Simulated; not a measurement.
**Molecular dynamics of GeSiH7F (part 1 of 3)**

- system: GeSiH7F
- method: RKS PBE-D4/def2-SVP

It belongs to a series of runs on one base structure; here: dynamics from the highest image of the converged band.

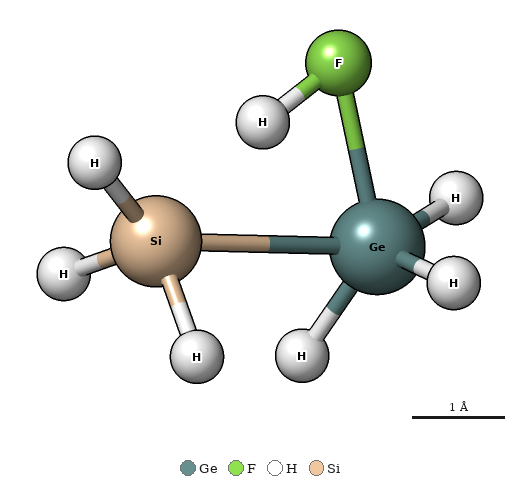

Fig. 1: The input geometry (ball-and-stick view, seen at a tilt). Sticks mark near contacts. Bond lengths as drawn: F–Ge 2.09 Å, F–H 1.16 Å, Ge–H 1.54 to 1.56 Å, Ge–Si 2.80 Å and H–Si 1.51 Å.

### Input file
```yaml
crystal:
  periodic: [false, false, false]
  atoms:
    - { symbol: Ge, position_ang: [-0.105892, -0.050105, -0.136225] }
    - { symbol: F, position_ang: [0.291475, -0.20198, 1.907954] }
    - { symbol: H, position_ang: [1.364898, 0.434501, -0.217761] }
    - { symbol: H, position_ang: [-0.947955, 0.941976, -0.996906] }
    - { symbol: H, position_ang: [-0.275263, -1.514512, -0.589359] }
    - { symbol: Si, position_ang: [-2.591337, 0.092249, 1.136749] }
    - { symbol: H, position_ang: [-3.150693, -0.651419, -0.050172] }
    - { symbol: H, position_ang: [-3.248119, -0.472099, 2.376745] }
    - { symbol: H, position_ang: [-2.967106, 1.545346, 1.01052] }
    - { symbol: H, position_ang: [-0.855608, -0.123956, 1.740057] }
basis:
  gaussian: { orbitals: def2-SVP }
hamiltonian:
  xc: pbe
  dispersion: d4
md:
  timestep: 0.5
  n_steps: 200
  ensemble: nve
  temperature: 100.0
  initial_velocities: maxwell_boltzmann
  seed: 7602
```

Hardware: 2 threads of Arm Neoverse V2, 24 GiB of memory available, shared host.

Run as:
```bash
dft run input.yaml --threads 2 --pin off --max-ram 3072MiB --backend cpu --events-out ev --progress --plain --runs-dir out
```

### What the program printed
```
Engine: dft, aarch64-unknown-linux-gnu
Functional definition: PBE
  parameter kappa = 0.804
  parameter beta = 0.06672455060314922
  exchange = pbe_x(kappa = kappa, mu = beta*pi^2/3)
  correlation = pbe_c(beta = beta)
1101 factors; their error is unknown
mean field evaluation 1: about -67195.1279 eV, gradient 3.6e1 eV
mean field evaluation 2: about -67187.7718 eV, gradient 7.8e1 eV
mean field evaluation 4: about -67197.2466 eV, gradient 4.3e0 eV
mean field evaluation 8: about -67197.1985 eV, gradient 1.4e-1 eV
mean field -67197.19854183 eV, -2469.4514985152 hartree, gradient 5.5e-5 eV, S^2 0.000000; 0 other end points of the search recorded, 0 dependent functions left out
the calculation of the forces begins
reference -67197.19857814 eV, -2469.4514998497 hartree; 31, 31 occupied and 68, 68 virtual orbitals, 1101 factors
md step     0: t =     0.00 fs  T =   100.0 K  F+E_penalty+E_count = -67197.37245062 eV  E_kin = 0.103408 eV  conserved = -67197.26904262 eV  (24 SCF iters)
these checks for a lower state are left out or cut short: starts, cluster_reference, orbital_swaps, neighbouring_geometries, increment
1101 factors; their error is unknown
mean field evaluation 16: about -67197.2779 eV, gradient 4.1e-1 eV
mean field -67197.19761972 eV, -2469.4514646283 hartree, gradient 1.1e-5 eV, S^2 0.000000; 0 other end points of the search recorded, 0 dependent functions left out
the calculation of the forces begins
reference -67197.19765603 eV, -2469.4514659625 hartree; 31, 31 occupied and 68, 68 virtual orbitals, 1101 factors
md step     1: t =     0.50 fs  T =    99.1 K  F+E_penalty+E_count = -67197.37147088 eV  E_kin = 0.102434 eV  conserved = -67197.26903683 eV  (31 SCF iters)
[... from here on the SCF iterations and repeated set-up lines of each step are left out, up to the last step ...]
md step     2: t =     1.00 fs  T =    95.9 K  F+E_penalty+E_count = -67197.36819145 eV  E_kin = 0.099178 eV  conserved = -67197.26901342 eV  (31 SCF iters)
md step     3: t =     1.50 fs  T =    90.9 K  F+E_penalty+E_count = -67197.36299053 eV  E_kin = 0.094015 eV  conserved = -67197.26897542 eV  (30 SCF iters)
md step     4: t =     2.00 fs  T =    84.7 K  F+E_penalty+E_count = -67197.35647453 eV  E_kin = 0.087546 eV  conserved = -67197.26892859 eV  (31 SCF iters)
md step     5: t =     2.50 fs  T =    77.9 K  F+E_penalty+E_count = -67197.34938683 eV  E_kin = 0.080506 eV  conserved = -67197.26888062 eV  (31 SCF iters)
md step     6: t =     3.00 fs  T =    71.2 K  F+E_penalty+E_count = -67197.34248653 eV  E_kin = 0.073647 eV  conserved = -67197.26883971 eV  (22 SCF iters)
md step     7: t =     3.50 fs  T =    65.4 K  F+E_penalty+E_count = -67197.33642007 eV  E_kin = 0.067607 eV  conserved = -67197.26881282 eV  (21 SCF iters)
md step     8: t =     4.00 fs  T =    60.7 K  F+E_penalty+E_count = -67197.33161295 eV  E_kin = 0.062809 eV  conserved = -67197.26880402 eV  (22 SCF iters)
md step     9: t =     4.50 fs  T =    57.4 K  F+E_penalty+E_count = -67197.32820623 eV  E_kin = 0.059393 eV  conserved = -67197.26881353 eV  (22 SCF iters)
md step    10: t =     5.00 fs  T =    55.3 K  F+E_penalty+E_count = -67197.32605216 eV  E_kin = 0.057214 eV  conserved = -67197.26883791 eV  (23 SCF iters)
md step    11: t =     5.50 fs  T =    54.1 K  F+E_penalty+E_count = -67197.32476778 eV  E_kin = 0.055897 eV  conserved = -67197.26887093 eV  (23 SCF iters)
md step    12: t =     6.00 fs  T =    53.1 K  F+E_penalty+E_count = -67197.32383175 eV  E_kin = 0.054927 eV  conserved = -67197.26890511 eV  (30 SCF iters)
md step    13: t =     6.50 fs  T =    52.0 K  F+E_penalty+E_count = -67197.32270023 eV  E_kin = 0.053767 eV  conserved = -67197.26893355 eV  (31 SCF iters)
md step    14: t =     7.00 fs  T =    50.3 K  F+E_penalty+E_count = -67197.32091556 eV  E_kin = 0.051965 eV  conserved = -67197.26895059 eV  (31 SCF iters)
md step    15: t =     7.50 fs  T =    47.6 K  F+E_penalty+E_count = -67197.31819156 eV  E_kin = 0.049237 eV  conserved = -67197.26895487 eV  (30 SCF iters)
md step    16: t =     8.00 fs  T =    44.0 K  F+E_penalty+E_count = -67197.31445401 eV  E_kin = 0.045510 eV  conserved = -67197.26894421 eV  (31 SCF iters)
md step    17: t =     8.50 fs  T =    39.6 K  F+E_penalty+E_count = -67197.30985401 eV  E_kin = 0.040932 eV  conserved = -67197.26892197 eV  (26 SCF iters)
md step    18: t =     9.00 fs  T =    34.7 K  F+E_penalty+E_count = -67197.30473494 eV  E_kin = 0.035844 eV  conserved = -67197.26889117 eV  (31 SCF iters)
md step    19: t =     9.50 fs  T =    29.7 K  F+E_penalty+E_count = -67197.29958110 eV  E_kin = 0.030726 eV  conserved = -67197.26885557 eV  (23 SCF iters)
md step    20: t =    10.00 fs  T =    25.3 K  F+E_penalty+E_count = -67197.29495008 eV  E_kin = 0.026130 eV  conserved = -67197.26882055 eV  (23 SCF iters)
md step    21: t =    10.50 fs  T =    21.9 K  F+E_penalty+E_count = -67197.29139518 eV  E_kin = 0.022605 eV  conserved = -67197.26879040 eV  (23 SCF iters)
md step    22: t =    11.00 fs  T =    19.9 K  F+E_penalty+E_count = -67197.28939349 eV  E_kin = 0.020624 eV  conserved = -67197.26876917 eV  (23 SCF iters)
md step    23: t =    11.50 fs  T =    19.8 K  F+E_penalty+E_count = -67197.28928162 eV  E_kin = 0.020522 eV  conserved = -67197.26875976 eV  (22 SCF iters)
md step    24: t =    12.00 fs  T =    21.7 K  F+E_penalty+E_count = -67197.29120886 eV  E_kin = 0.022445 eV  conserved = -67197.26876392 eV  (22 SCF iters)
md step    25: t =    12.50 fs  T =    25.5 K  F+E_penalty+E_count = -67197.29511065 eV  E_kin = 0.026329 eV  conserved = -67197.26878146 eV  (23 SCF iters)
md step    26: t =    13.00 fs  T =    30.8 K  F+E_penalty+E_count = -67197.30070876 eV  E_kin = 0.031898 eV  conserved = -67197.26881087 eV  (24 SCF iters)
md step    27: t =    13.50 fs  T =    37.4 K  F+E_penalty+E_count = -67197.30753671 eV  E_kin = 0.038688 eV  conserved = -67197.26884905 eV  (22 SCF iters)
md step    28: t =    14.00 fs  T =    44.6 K  F+E_penalty+E_count = -67197.31499090 eV  E_kin = 0.046099 eV  conserved = -67197.26889174 eV  (31 SCF iters)
md step    29: t =    14.50 fs  T =    51.7 K  F+E_penalty+E_count = -67197.32240154 eV  E_kin = 0.053468 eV  conserved = -67197.26893323 eV  (30 SCF iters)
md step    30: t =    15.00 fs  T =    58.2 K  F+E_penalty+E_count = -67197.32911877 eV  E_kin = 0.060151 eV  conserved = -67197.26896791 eV  (31 SCF iters)
md step    31: t =    15.50 fs  T =    63.4 K  F+E_penalty+E_count = -67197.33460136 eV  E_kin = 0.065610 eV  conserved = -67197.26899107 eV  (30 SCF iters)
md step    32: t =    16.00 fs  T =    67.2 K  F+E_penalty+E_count = -67197.33849581 eV  E_kin = 0.069497 eV  conserved = -67197.26899909 eV  (30 SCF iters)
md step    33: t =    16.50 fs  T =    69.3 K  F+E_penalty+E_count = -67197.34069409 eV  E_kin = 0.071704 eV  conserved = -67197.26899032 eV  (30 SCF iters)
md step    34: t =    17.00 fs  T =    70.0 K  F+E_penalty+E_count = -67197.34135599 eV  E_kin = 0.072391 eV  conserved = -67197.26896526 eV  (30 SCF iters)
md step    35: t =    17.50 fs  T =    69.6 K  F+E_penalty+E_count = -67197.34088941 eV  E_kin = 0.071961 eV  conserved = -67197.26892837 eV  (30 SCF iters)
md step    36: t =    18.00 fs  T =    68.7 K  F+E_penalty+E_count = -67197.33988260 eV  E_kin = 0.070996 eV  conserved = -67197.26888669 eV  (31 SCF iters)
md step    37: t =    18.50 fs  T =    67.8 K  F+E_penalty+E_count = -67197.33899842 eV  E_kin = 0.070150 eV  conserved = -67197.26884795 eV  (25 SCF iters)
md step    38: t =    19.00 fs  T =    67.7 K  F+E_penalty+E_count = -67197.33885096 eV  E_kin = 0.070031 eV  conserved = -67197.26881967 eV  (30 SCF iters)
md step    39: t =    19.50 fs  T =    68.7 K  F+E_penalty+E_count = -67197.33988782 eV  E_kin = 0.071081 eV  conserved = -67197.26880723 eV  (31 SCF iters)
md step    40: t =    20.00 fs  T =    71.1 K  F+E_penalty+E_count = -67197.34230684 eV  E_kin = 0.073494 eV  conserved = -67197.26881247 eV  (31 SCF iters)
md step    41: t =    20.50 fs  T =    74.7 K  F+E_penalty+E_count = -67197.34602738 eV  E_kin = 0.077194 eV  conserved = -67197.26883330 eV  (30 SCF iters)
md step    42: t =    21.00 fs  T =    79.2 K  F+E_penalty+E_count = -67197.35072276 eV  E_kin = 0.081858 eV  conserved = -67197.26886430 eV  (31 SCF iters)
md step    43: t =    21.50 fs  T =    84.1 K  F+E_penalty+E_count = -67197.35590459 eV  E_kin = 0.087006 eV  conserved = -67197.26889813 eV  (30 SCF iters)
md step    44: t =    22.00 fs  T =    89.1 K  F+E_penalty+E_count = -67197.36103759 eV  E_kin = 0.092110 eV  conserved = -67197.26892732 eV  (29 SCF iters)
md step    45: t =    22.50 fs  T =    93.5 K  F+E_penalty+E_count = -67197.36565739 eV  E_kin = 0.096712 eV  conserved = -67197.26894536 eV  (29 SCF iters)
md step    46: t =    23.00 fs  T =    97.2 K  F+E_penalty+E_count = -67197.36947008 eV  E_kin = 0.100521 eV  conserved = -67197.26894952 eV  (30 SCF iters)
md step    47: t =    23.50 fs  T =   100.1 K  F+E_penalty+E_count = -67197.37240970 eV  E_kin = 0.103472 eV  conserved = -67197.26893753 eV  (30 SCF iters)
md step    48: t =    24.00 fs  T =   102.3 K  F+E_penalty+E_count = -67197.37466095 eV  E_kin = 0.105749 eV  conserved = -67197.26891220 eV  (29 SCF iters)
md step    49: t =    24.50 fs  T =   104.2 K  F+E_penalty+E_count = -67197.37663171 eV  E_kin = 0.107755 eV  conserved = -67197.26887702 eV  (30 SCF iters)
md step    50: t =    25.00 fs  T =   106.4 K  F+E_penalty+E_count = -67197.37889689 eV  E_kin = 0.110060 eV  conserved = -67197.26883707 eV  (29 SCF iters)
md step    51: t =    25.50 fs  T =   109.6 K  F+E_penalty+E_count = -67197.38211674 eV  E_kin = 0.113318 eV  conserved = -67197.26879886 eV  (29 SCF iters)
md step    52: t =    26.00 fs  T =   114.3 K  F+E_penalty+E_count = -67197.38693986 eV  E_kin = 0.118171 eV  conserved = -67197.26876883 eV  (28 SCF iters)
md step    53: t =    26.50 fs  T =   121.0 K  F+E_penalty+E_count = -67197.39390400 eV  E_kin = 0.125151 eV  conserved = -67197.26875267 eV  (28 SCF iters)
md step    54: t =    27.00 fs  T =   130.2 K  F+E_penalty+E_count = -67197.40334556 eV  E_kin = 0.134590 eV  conserved = -67197.26875516 eV  (27 SCF iters)
md step    55: t =    27.50 fs  T =   141.7 K  F+E_penalty+E_count = -67197.41532857 eV  E_kin = 0.146550 eV  conserved = -67197.26877877 eV  (29 SCF iters)
md step    56: t =    28.00 fs  T =   155.5 K  F+E_penalty+E_count = -67197.42960809 eV  E_kin = 0.160785 eV  conserved = -67197.26882295 eV  (27 SCF iters)
md step    57: t =    28.50 fs  T =   170.9 K  F+E_penalty+E_count = -67197.44564121 eV  E_kin = 0.176758 eV  conserved = -67197.26888319 eV  (27 SCF iters)
md step    58: t =    29.00 fs  T =   187.3 K  F+E_penalty+E_count = -67197.46265798 eV  E_kin = 0.193707 eV  conserved = -67197.26895099 eV  (27 SCF iters)
md step    59: t =    29.50 fs  T =   203.8 K  F+E_penalty+E_count = -67197.47979558 eV  E_kin = 0.210782 eV  conserved = -67197.26901350 eV  (27 SCF iters)
md step    60: t =    30.00 fs  T =   219.7 K  F+E_penalty+E_count = -67197.49628884 eV  E_kin = 0.227234 eV  conserved = -67197.26905507 eV  (27 SCF iters)
md step    61: t =    30.50 fs  T =   234.6 K  F+E_penalty+E_count = -67197.51169217 eV  E_kin = 0.242629 eV  conserved = -67197.26906365 eV  (27 SCF iters)
md step    62: t =    31.00 fs  T =   248.6 K  F+E_penalty+E_count = -67197.52607024 eV  E_kin = 0.257039 eV  conserved = -67197.26903164 eV  (27 SCF iters)
md step    63: t =    31.50 fs  T =   262.2 K  F+E_penalty+E_count = -67197.54010031 eV  E_kin = 0.271140 eV  conserved = -67197.26896013 eV  (27 SCF iters)
md step    64: t =    32.00 fs  T =   276.7 K  F+E_penalty+E_count = -67197.55502416 eV  E_kin = 0.286159 eV  conserved = -67197.26886525 eV  (28 SCF iters)
md step    65: t =    32.50 fs  T =   293.6 K  F+E_penalty+E_count = -67197.57240909 eV  E_kin = 0.303637 eV  conserved = -67197.26877208 eV  (28 SCF iters)
md step    66: t =    33.00 fs  T =   314.3 K  F+E_penalty+E_count = -67197.59376633 eV  E_kin = 0.325059 eV  conserved = -67197.26870709 eV  (28 SCF iters)
md step    67: t =    33.50 fs  T =   339.9 K  F+E_penalty+E_count = -67197.62013404 eV  E_kin = 0.351442 eV  conserved = -67197.26869212 eV  (29 SCF iters)
md step    68: t =    34.00 fs  T =   370.4 K  F+E_penalty+E_count = -67197.65175636 eV  E_kin = 0.383022 eV  conserved = -67197.26873429 eV  (28 SCF iters)
md step    69: t =    34.50 fs  T =   405.3 K  F+E_penalty+E_count = -67197.68798159 eV  E_kin = 0.419157 eV  conserved = -67197.26882414 eV  (27 SCF iters)
md step    70: t =    35.00 fs  T =   443.4 K  F+E_penalty+E_count = -67197.72740969 eV  E_kin = 0.458470 eV  conserved = -67197.26893947 eV  (27 SCF iters, 3 dispersion substeps)
md step    71: t =    35.50 fs  T =   482.7 K  F+E_penalty+E_count = -67197.76823014 eV  E_kin = 0.499176 eV  conserved = -67197.26905406 eV  (27 SCF iters, 3 dispersion substeps)
md step    72: t =    36.00 fs  T =   521.7 K  F+E_penalty+E_count = -67197.80862963 eV  E_kin = 0.539484 eV  conserved = -67197.26914517 eV  (27 SCF iters, 3 dispersion substeps)
md step    73: t =    36.50 fs  T =   558.9 K  F+E_penalty+E_count = -67197.84715170 eV  E_kin = 0.577953 eV  conserved = -67197.26919826 eV  (27 SCF iters, 3 dispersion substeps)
md step    74: t =    37.00 fs  T =   593.5 K  F+E_penalty+E_count = -67197.88293190 eV  E_kin = 0.613724 eV  conserved = -67197.26920820 eV  (27 SCF iters, 3 dispersion substeps)
md step    75: t =    37.50 fs  T =   625.3 K  F+E_penalty+E_count = -67197.91578629 eV  E_kin = 0.646608 eV  conserved = -67197.26917839 eV  (28 SCF iters, 3 dispersion substeps)
md step    76: t =    38.00 fs  T =   654.7 K  F+E_penalty+E_count = -67197.94616954 eV  E_kin = 0.677052 eV  conserved = -67197.26911733 eV  (28 SCF iters, 3 dispersion substeps)
md step    77: t =    38.50 fs  T =   682.7 K  F+E_penalty+E_count = -67197.97504212 eV  E_kin = 0.706006 eV  conserved = -67197.26903655 eV  (28 SCF iters, 3 dispersion substeps)
md step    78: t =    39.00 fs  T =   710.5 K  F+E_penalty+E_count = -67198.00368472 eV  E_kin = 0.734734 eV  conserved = -67197.26895083 eV  (28 SCF iters, 3 dispersion substeps)
md step    79: t =    39.50 fs  T =   739.4 K  F+E_penalty+E_count = -67198.03348267 eV  E_kin = 0.764611 eV  conserved = -67197.26887193 eV  (27 SCF iters, 3 dispersion substeps)
md step    80: t =    40.00 fs  T =   770.6 K  F+E_penalty+E_count = -67198.06572003 eV  E_kin = 0.796908 eV  conserved = -67197.26881172 eV  (28 SCF iters, 3 dispersion substeps)
md step    81: t =    40.50 fs  T =   805.2 K  F+E_penalty+E_count = -67198.10138805 eV  E_kin = 0.832607 eV  conserved = -67197.26878060 eV  (27 SCF iters, 3 dispersion substeps)
md step    82: t =    41.00 fs  T =   843.5 K  F+E_penalty+E_count = -67198.14102693 eV  E_kin = 0.872242 eV  conserved = -67197.26878451 eV  (28 SCF iters, 3 dispersion substeps)
md step    83: t =    41.50 fs  T =   885.6 K  F+E_penalty+E_count = -67198.18462267 eV  E_kin = 0.915796 eV  conserved = -67197.26882619 eV  (28 SCF iters, 3 dispersion substeps)
md step    84: t =    42.00 fs  T =   930.9 K  F+E_penalty+E_count = -67198.23156794 eV  E_kin = 0.962664 eV  conserved = -67197.26890349 eV  (28 SCF iters, 3 dispersion substeps)
md step    85: t =    42.50 fs  T =   978.4 K  F+E_penalty+E_count = -67198.28070479 eV  E_kin = 1.011698 eV  conserved = -67197.26900673 eV  (27 SCF iters, 3 dispersion substeps)
md step    86: t =    43.00 fs  T =  1026.4 K  F+E_penalty+E_count = -67198.33046776 eV  E_kin = 1.061345 eV  conserved = -67197.26912238 eV  (27 SCF iters, 3 dispersion substeps)
md step    87: t =    43.50 fs  T =  1073.3 K  F+E_penalty+E_count = -67198.37911158 eV  E_kin = 1.109882 eV  conserved = -67197.26922967 eV  (28 SCF iters, 3 dispersion substeps)
md step    88: t =    44.00 fs  T =  1117.6 K  F+E_penalty+E_count = -67198.42501654 eV  E_kin = 1.155708 eV  conserved = -67197.26930855 eV  (28 SCF iters, 3 dispersion substeps)
md step    89: t =    44.50 fs  T =  1158.2 K  F+E_penalty+E_count = -67198.46700043 eV  E_kin = 1.197658 eV  conserved = -67197.26934279 eV  (28 SCF iters, 3 dispersion substeps)
md step    90: t =    45.00 fs  T =  1194.5 K  F+E_penalty+E_count = -67198.50456193 eV  E_kin = 1.235235 eV  conserved = -67197.26932710 eV  (28 SCF iters, 3 dispersion substeps)
md step    91: t =    45.50 fs  T =  1226.9 K  F+E_penalty+E_count = -67198.53795613 eV  E_kin = 1.268685 eV  conserved = -67197.26927096 eV  (27 SCF iters, 3 dispersion substeps)
md step    92: t =    46.00 fs  T =  1256.0 K  F+E_penalty+E_count = -67198.56804169 eV  E_kin = 1.298842 eV  conserved = -67197.26919954 eV  (27 SCF iters, 3 dispersion substeps)
md step    93: t =    46.50 fs  T =  1283.0 K  F+E_penalty+E_count = -67198.59590672 eV  E_kin = 1.326762 eV  conserved = -67197.26914521 eV  (27 SCF iters, 3 dispersion substeps)
md step    94: t =    47.00 fs  T =  1308.7 K  F+E_penalty+E_count = -67198.62238804 eV  E_kin = 1.353254 eV  conserved = -67197.26913448 eV  (25 SCF iters, 3 dispersion substeps)
md step    95: t =    47.50 fs  T =  1333.1 K  F+E_penalty+E_count = -67198.64766933 eV  E_kin = 1.378489 eV  conserved = -67197.26918002 eV  (27 SCF iters, 3 dispersion substeps)
md step    96: t =    48.00 fs  T =  1355.6 K  F+E_penalty+E_count = -67198.67111410 eV  E_kin = 1.401843 eV  conserved = -67197.26927071 eV  (27 SCF iters, 3 dispersion substeps)
md step    97: t =    48.50 fs  T =  1375.2 K  F+E_penalty+E_count = -67198.69141679 eV  E_kin = 1.422037 eV  conserved = -67197.26938005 eV  (27 SCF iters, 3 dispersion substeps)
md step    98: t =    49.00 fs  T =  1390.1 K  F+E_penalty+E_count = -67198.70698772 eV  E_kin = 1.437509 eV  conserved = -67197.26947861 eV  (27 SCF iters, 3 dispersion substeps)
md step    99: t =    49.50 fs  T =  1399.2 K  F+E_penalty+E_count = -67198.71640371 eV  E_kin = 1.446861 eV  conserved = -67197.26954281 eV  (27 SCF iters, 3 dispersion substeps)
md step   100: t =    50.00 fs  T =  1401.4 K  F+E_penalty+E_count = -67198.71876343 eV  E_kin = 1.449201 eV  conserved = -67197.26956235 eV  (27 SCF iters, 3 dispersion substeps)
md step   101: t =    50.50 fs  T =  1396.7 K  F+E_penalty+E_count = -67198.71384967 eV  E_kin = 1.444310 eV  conserved = -67197.26954007 eV  (27 SCF iters, 3 dispersion substeps)
md step   102: t =    51.00 fs  T =  1385.4 K  F+E_penalty+E_count = -67198.70210031 eV  E_kin = 1.432615 eV  conserved = -67197.26948578 eV  (27 SCF iters, 3 dispersion substeps)
md step   103: t =    51.50 fs  T =  1368.4 K  F+E_penalty+E_count = -67198.68446157 eV  E_kin = 1.415050 eV  conserved = -67197.26941125 eV  (27 SCF iters, 3 dispersion substeps)
md step   104: t =    52.00 fs  T =  1347.0 K  F+E_penalty+E_count = -67198.66220482 eV  E_kin = 1.392879 eV  conserved = -67197.26932611 eV  (27 SCF iters, 3 dispersion substeps)
md step   105: t =    52.50 fs  T =  1322.5 K  F+E_penalty+E_count = -67198.63676991 eV  E_kin = 1.367532 eV  conserved = -67197.26923777 eV  (27 SCF iters, 3 dispersion substeps)
md step   106: t =    53.00 fs  T =  1296.3 K  F+E_penalty+E_count = -67198.60965412 eV  E_kin = 1.340504 eV  conserved = -67197.26915053 eV  (27 SCF iters, 3 dispersion substeps)
```

Run time: the PBE-D4/def2-SVP dynamics run behind this (10 atoms in its input) took 5.1 min (wall time) on 2 threads of Arm Neoverse V2. The machine was shared with other jobs. The program was a development build.
